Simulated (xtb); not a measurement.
## BSiH4OF: frequency calculation

- system: BSiH4OF
- method: GFN2-xTB (xtb 6.7.1)

The geometry was optimised with GFN2-xTB.

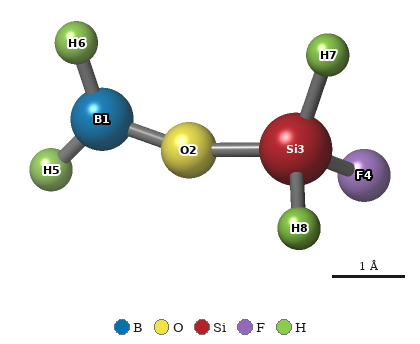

Figure 1. The input geometry (ball-and-stick view, seen at a tilt; atoms are numbered from 1 in the order of the input). Bond lengths as drawn: B–H 1.18 Å, B–O 1.31 Å, F–Si 1.60 Å, H–Si 1.45 Å and O–Si 1.60 Å.

Input file (struc.xyz)
```
8

B     -0.86519800     1.36458100    -0.22709200
O     -0.38044400     0.14624500    -0.13192200
Si     0.64585100    -1.02785700     0.24312500
F      0.87467300    -1.81642700    -1.13243200
H     -1.91190600     1.51317300    -0.74306600
H     -0.25985000     2.28061500     0.20365300
H      1.96513900    -0.55896400     0.63336800
H     -0.06825500    -1.90136700     1.15437500
```

File input.inp
```
$hess
   step=0.01
$end
```

Machine: 1 thread of Intel Xeon @ 2.50GHz (Skylake/Cascade Lake), 189 GiB of memory available, shared host.

Run as:
```bash
xtb struc.xyz -I input.inp --hess | tee run.log
```

Output
```
* xtb version 6.7.1
   ID    Z sym.   atoms
    1    5 B      1
    2    8 O      2
    3   14 Si     3
    4    9 F      4
    5    1 H      5-8

           -------------------------------------------------
          |                Calculation Setup                |
           -------------------------------------------------

          program call               : xtb struc.xyz -I input.inp --hess
          coordinate file            : struc.xyz
          omp threads                :                     1

           -------------------------------------------------
          |                 G F N 2 - x T B                 |
           -------------------------------------------------

      * Hamiltonian:
        H0-scaling (s, p, d)           1.850000    2.230000    2.230000
        zeta-weighting                 0.500000
      * Dispersion:
        s8                             2.700000
        a1                             0.520000
        a2                             5.000000
        s9                             5.000000
      * Repulsion:
        kExp                           1.500000    1.000000
        rExp                           1.000000
      * Coulomb:
        alpha                          2.000000
        third order                    shell-resolved
        anisotropic                    true
        a3                             3.000000
        a5                             4.000000
        cn-shift                       1.200000
        cn-exp                         4.000000
        max-rad                        5.000000

          ...................................................
          :                      SETUP                      :
          :.................................................:
          :  # basis functions                  26          :
          :  # atomic orbitals                  25          :
          :  # shells                           13          :
          :  # electrons                        24          :
          :  max. iterations                   250          :
          :  Hamiltonian                  GFN2-xTB          :
          :  restarted?                      false          :
          :  GBSA solvation                  false          :
          :  PC potential                    false          :
          :  electronic temp.          300.0000000     K    :
          :  accuracy                    1.0000000          :
          :  -> integral cutoff          0.2500000E+02      :
          :  -> integral neglect         0.1000000E-07      :
          :  -> SCF convergence          0.1000000E-05 Eh   :
          :  -> wf. convergence          0.1000000E-03 e    :
          :  Broyden damping             0.4000000          :
          :  net charge                          0          :
          :  unpaired electrons                  0          :
          ...................................................

 iter      E             dE          RMSdq      gap      omega  full diag
   1    -13.9058604 -0.139059E+02  0.106E+01    6.14       0.0  T
   2    -14.0477808 -0.141920E+00  0.687E+00    4.36       1.0  T
   3    -14.0571791 -0.939824E-02  0.294E+00    4.79       1.0  T
   4    -14.0580768 -0.897698E-03  0.118E+00    4.62       1.0  T
   5    -14.0580389  0.378058E-04  0.504E-01    4.92       1.0  T
   6    -14.0599851 -0.194619E-02  0.156E-01    4.77       1.0  T
   7    -14.0599800  0.514097E-05  0.834E-02    4.76       1.0  T
   8    -14.0599831 -0.314260E-05  0.436E-02    4.78       1.0  T
   9    -14.0599922 -0.904349E-05  0.102E-02    4.77       3.5  T
  10    -14.0599924 -0.239614E-06  0.263E-03    4.77      13.5  T
  11    -14.0599924 -0.234253E-08  0.127E-03    4.77      27.8  T
  12    -14.0599924 -0.270886E-08  0.365E-04    4.77      96.8  T
  13    -14.0599924 -0.175847E-09  0.140E-04    4.77     252.6  T

   *** convergence criteria satisfied after 13 iterations ***

         #    Occupation            Energy/Eh            Energy/eV
      -------------------------------------------------------------
         1        2.0000           -0.8578674             -23.3438
       ...           ...                  ...                  ...
         6        2.0000           -0.5288197             -14.3899
         7        2.0000           -0.5112821             -13.9127
         8        2.0000           -0.5057136             -13.7612
         9        2.0000           -0.4936046             -13.4317
        10        2.0000           -0.4799757             -13.0608
        11        2.0000           -0.4419128             -12.0251
        12        2.0000           -0.4119012             -11.2084 (HOMO)
        13                         -0.2365930              -6.4380 (LUMO)
        14                         -0.1910481              -5.1987
        15                         -0.1671967              -4.5497
        16                         -0.1085131              -2.9528
        17                         -0.0168308              -0.4580
       ...                                ...                  ...
        25                          0.9406383              25.5961
      -------------------------------------------------------------
                  HL-Gap            0.1753082 Eh            4.7704 eV
             Fermi-level           -0.3242471 Eh           -8.8232 eV

 SCC (total)                   0 d,  0 h,  0 min,  0.009 sec
 SCC setup                      ...        0 min,  0.000 sec (  1.436%)
 Dispersion                     ...        0 min,  0.000 sec (  0.865%)
 classical contributions        ...        0 min,  0.000 sec (  0.236%)
 integral evaluation            ...        0 min,  0.001 sec ( 12.745%)
 iterations                     ...        0 min,  0.005 sec ( 56.223%)
 molecular gradient             ...        0 min,  0.002 sec ( 26.396%)
 printout                       ...        0 min,  0.000 sec (  1.825%)

         :::::::::::::::::::::::::::::::::::::::::::::::::::::
         ::                     SUMMARY                     ::
         :::::::::::::::::::::::::::::::::::::::::::::::::::::
         :: total energy             -13.969837207288 Eh    ::
         :: gradient norm              0.000045216543 Eh/a0 ::
         :: HOMO-LUMO gap              4.770378989150 eV    ::
         ::.................................................::
         :: SCC energy               -14.059990975811 Eh    ::
         :: -> isotropic ES            0.061919165897 Eh    ::
         :: -> anisotropic ES          0.001773413697 Eh    ::
         :: -> anisotropic XC         -0.003089776178 Eh    ::
         :: -> dispersion             -0.003570349229 Eh    ::
         :: repulsion energy           0.090153768523 Eh    ::
         :: add. restraining           0.000000000000 Eh    ::
         :: total charge               0.000000000000 e     ::
         :::::::::::::::::::::::::::::::::::::::::::::::::::::

           -------------------------------------------------
          |                Numerical Hessian                |
           -------------------------------------------------
step length          :   0.01000
SCC accuracy         :   0.30000
Hessian scale factor :   1.00000
frozen atoms in %    :   0.00000    0
RMS gradient         :   0.00005
estimated CPU  time      0.01 min

writing file <hessian>.

 projected vibrational frequencies (cm⁻¹)
eigval :       -0.00    -0.00    -0.00     0.00     0.00     0.00
eigval :       80.53   128.82   180.75   261.58   546.12   597.24
eigval :      729.15   751.89   784.26   854.18   884.38   952.79
eigval :     1206.57  1424.72  2331.49  2372.57  2546.56  2582.93
           -------------------------------------------------
          |                Property Printout                |
           -------------------------------------------------

    * Orbital Energies and Occupations

         #    Occupation            Energy/Eh            Energy/eV
      -------------------------------------------------------------
         1        2.0000           -0.8578670             -23.3437
         2        2.0000           -0.7323136             -19.9273
         3        2.0000           -0.6537099             -17.7884
         4        2.0000           -0.5571423             -15.1606
         5        2.0000           -0.5337896             -14.5252
         6        2.0000           -0.5288193             -14.3899
         7        2.0000           -0.5112818             -13.9127
         8        2.0000           -0.5057132             -13.7612
         9        2.0000           -0.4936040             -13.4316
        10        2.0000           -0.4799742             -13.0608
        11        2.0000           -0.4419123             -12.0250
        12        2.0000           -0.4119000             -11.2084 (HOMO)
        13                         -0.2365901              -6.4379 (LUMO)
        14                         -0.1910475              -5.1987
        15                         -0.1671961              -4.5496
        16                         -0.1085126              -2.9528
        17                         -0.0168303              -0.4580
        18                          0.0557142               1.5161
        19                          0.2608578               7.0983
        20                          0.3106938               8.4544
        21                          0.3902902              10.6203
        22                          0.6079582              16.5434
        23                          0.6486118              17.6496
       ...                                ...                  ...
        25                          0.9406388              25.5961
      -------------------------------------------------------------
                  HL-Gap            0.1753099 Eh            4.7704 eV
             Fermi-level           -0.3242450 Eh           -8.8232 eV

     #   Z          covCN         q      C6AA      α(0)
     1   5 B        2.683     0.334    16.667     6.859
     2   8 O        1.559    -0.344    19.858     6.012
     3  14 Si       3.339     0.580   111.574    21.154
     4   9 F        0.705    -0.265    11.940     4.080
     5   1 H        0.937    -0.091     5.261     3.586
     6   1 H        0.936    -0.107     5.794     3.763
     7   1 H        0.921    -0.054     4.181     3.198
     8   1 H        0.922    -0.054     4.193     3.203

 Mol. C6AA /au·bohr⁶  :        953.737264
 Mol. C8AA /au·bohr⁸  :      31468.168005
 Mol. α(0) /au        :         51.855762

Wiberg/Mayer (AO) data.
largest (>0.10) Wiberg bond orders for each atom

 ---------------------------------------------------------------------------
     #   Z sym  total        # sym  WBO       # sym  WBO       # sym  WBO
 ---------------------------------------------------------------------------
     1   5 B    3.245 --     2 O    1.283     6 H    0.958     5 H    0.956
     2   8 O    2.500 --     1 B    1.283     3 Si   1.105
     3  14 Si   4.045 --     2 O    1.105     4 F    1.098     8 H    0.888
                             7 H    0.888
     4   9 F    1.199 --     3 Si   1.098
     5   1 H    0.992 --     1 B    0.956
     6   1 H    0.989 --     1 B    0.958
     7   1 H    0.997 --     3 Si   0.888
     8   1 H    0.997 --     3 Si   0.888
 ---------------------------------------------------------------------------

Topologies differ in total number of bonds
Writing topology from bond orders to xtbtopo.mol

molecular dipole:
                 x           y           z       tot (Debye)
 q only:        0.161       0.080       0.681
   full:        0.122       0.124       0.675       1.771
molecular quadrupole (traceless):
                xx          xy          yy          xz          yz          zz
 q only:        0.800       0.210      -0.879       1.155      -3.194       0.080
  q+dip:        2.380       2.956      -2.666       1.471      -3.302       0.286
   full:        1.112       1.558      -2.043       0.551      -3.514       0.931

           -------------------------------------------------
          |               Frequency Printout                |
Molecule has no symmetry elements
It seems to be the C1 point group
           -------------------------------------------------
 projected vibrational frequencies (cm⁻¹)
eigval :       -0.00    -0.00    -0.00     0.00     0.00     0.00
eigval :       80.53   128.82   180.75   261.58   546.12   597.24
eigval :      729.15   751.89   784.26   854.18   884.38   952.79
eigval :     1206.57  1424.72  2331.49  2372.57  2546.56  2582.93
 reduced masses (amu)
   1: 16.75   2: 16.85   3: 13.18   4: 22.19   5: 15.48   6: 18.06   7:  9.57   8: 11.26
   9:  6.85  10: 17.60  11:  6.20  12:  2.94  13:  7.32  14:  7.17  15:  8.77  16: 21.73
  17:  4.01  18:  4.11  19:  2.92  20: 13.64  21:  2.12  22:  1.59  23:  1.56  24:  1.92
 IR intensities (km·mol⁻¹)
   1:  2.81   2:  0.24   3:  0.81   4:  0.61   5:  0.08   6:  0.74   7:  0.48   8:  0.86
   9:  3.17  10: 20.75  11:152.72  12: 40.50  13: 94.23  14: 36.33  15:263.75  16:280.99
  17:168.56  18: 57.62  19:  7.75  20:513.51  21:304.01  22:138.72  23:177.71  24:177.94
 Raman intensities (Ä⁴*amu⁻¹)
   1:  0.00   2:  0.00   3:  0.00   4:  0.00   5:  0.00   6:  0.00   7:  0.00   8:  0.00
   9:  0.00  10:  0.00  11:  0.00  12:  0.00  13:  0.00  14:  0.00  15:  0.00  16:  0.00
  17:  0.00  18:  0.00  19:  0.00  20:  0.00  21:  0.00  22:  0.00  23:  0.00  24:  0.00
 output can be read by thermo (or use thermo option).
 writing <g98.out> molden fake output.
 recommended (thermochemical) frequency scaling factor: 1.0
           -------------------------------------------------
          |             Thermodynamic Functions             |
           -------------------------------------------------

c1  symmetry found (for desy threshold:  0.10E+00) used in thermo

          ...................................................
          :                      SETUP                      :
          :.................................................:
          :  # frequencies                          18      :
          :  # imaginary freq.                       0      :
          :  linear?                             false      :
          :  only rotor calc.                    false      :
          :  symmetry                               c1      :
          :  rotational number                       1      :
          :  scaling factor                  1.0000000      :
          :  rotor cutoff                   50.0000000 cm⁻¹ :
          :  imag. cutoff                  -20.0000000 cm⁻¹ :
          :.................................................:

    mode    ω/cm⁻¹     T·S(HO)/kcal·mol⁻¹    T·S(FR)/kcal·mol⁻¹   T·S(vib)
   ------------------------------------------------------------------------
       1     80.53    -1.15618 ( 87.06%)    -0.91478 ( 12.94%)    -1.12495
       2    128.82    -0.88358 ( 97.78%)    -0.77582 (  2.22%)    -0.88119
       3    180.75    -0.69189 ( 99.42%)    -0.67559 (  0.58%)    -0.69180
       4    261.58    -0.49230 ( 99.87%)    -0.56617 (  0.13%)    -0.49240
   ------------------------------------------------------------------------

   temp. (K)  partition function   enthalpy   heat capacity  entropy
                                   cal/mol     cal/K/mol   cal/K/mol   J/K/mol
 298.15  VIB   20.8                 2093.463     13.540     12.938
         ROT  0.608E+05              888.752      2.981     24.873
         INT  0.126E+07             2982.215     16.521     37.811
         TR   0.666E+27             1481.254      4.968     38.957
         TOT                        4463.4693    21.4893    76.7677   321.1960

       T/K    H(0)-H(T)+PV         H(T)/Eh          T*S/Eh         G(T)/Eh
   ------------------------------------------------------------------------
    298.15    0.711299E-02    0.508915E-01    0.364748E-01    0.144167E-01
   ------------------------------------------------------------------------

         :::::::::::::::::::::::::::::::::::::::::::::::::::::
         ::                  THERMODYNAMIC                  ::
         :::::::::::::::::::::::::::::::::::::::::::::::::::::
         :: total free energy         -13.955420499866 Eh   ::
         ::.................................................::
         :: total energy              -13.969837207425 Eh   ::
         :: zero point energy           0.043778518010 Eh   ::
         :: G(RRHO) w/o ZPVE           -0.029361810451 Eh   ::
         :: G(RRHO) contrib.            0.014416707559 Eh   ::
         :::::::::::::::::::::::::::::::::::::::::::::::::::::

           -------------------------------------------------
          | TOTAL ENERGY              -13.969837207425 Eh   |
          | TOTAL ENTHALPY            -13.918945698346 Eh   |
          | TOTAL FREE ENERGY         -13.955420499866 Eh   |
          | GRADIENT NORM               0.000045055738 Eh/α |
          | HOMO-LUMO GAP               4.770425216634 eV   |
           -------------------------------------------------

------------------------------------------------------------------------
------------------------------------------------------------------------
 total:
 *  cpu-time:     0 d,  0 h,  0 min,  0.325 sec
 * ratio c/w:     0.998 speedup
 SCF:
 *  cpu-time:     0 d,  0 h,  0 min,  0.009 sec
 * ratio c/w:     1.000 speedup
 analytical hessian:
 *  cpu-time:     0 d,  0 h,  0 min,  0.297 sec
 * ratio c/w:     0.997 speedup
```

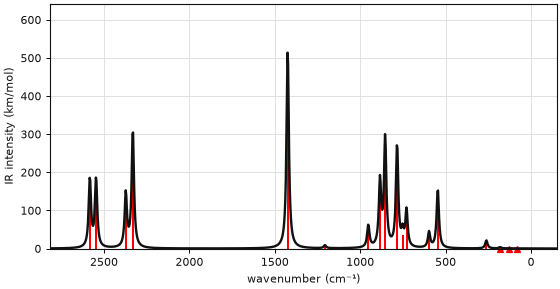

Figure 2. Harmonic infrared spectrum, unscaled: sticks (degenerate modes added up, dark ones marked on the axis) with a Lorentzian envelope of 16 cm⁻¹ full width, scaled to the tallest stick. 18 modes from 81 to 2583 cm⁻¹, none imaginary. The strongest line is at 1425 cm⁻¹ (514 km/mol).

Summary

```tsv
quantity	value
outcome	converged
electrons treated	24
total energy	−13.969837 hartree
dispersion energy	−0.003570 hartree
basis functions	26
HOMO	−11.21 eV
LUMO	−6.44 eV
zero-point energy	0.043779 hartree
dipole moment	1.77 D
wavenumbers, lowest and highest	81 and 2583 cm⁻¹
peak memory	0.073 GiB
```

Settings chosen away from the usual ones: method = gfn2-xtb; task = frequencies; x = {"hess_step": 0.01}; geo = {"prev": "A"}.
